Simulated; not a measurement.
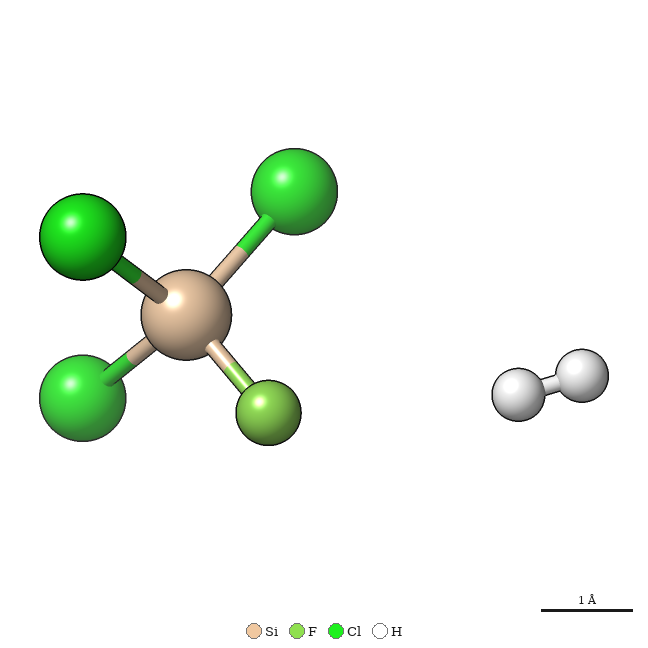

The picture shows a molecular structure as a ball-and-stick model.

Computed geometry: PBE0-D4/def2-TZVP optimisation. No frequency run is at hand to confirm it as a minimum.

What does the picture show?

It has 7 atoms: 3 chlorine, 1 fluorine, 2 hydrogen and 1 silicon (Cl3FH2Si). Judged by distances it falls into 2 fragments: SiCl3F, H2. The point group is Cs. Coordination: 1 Si tetrahedral.

Timing: the PBE0-D4/def2-TZVP run behind this (7 atoms in its input) took 2 min on 4 threads of virtual AMD Turin. The host was shared with other jobs. The program was a development build.
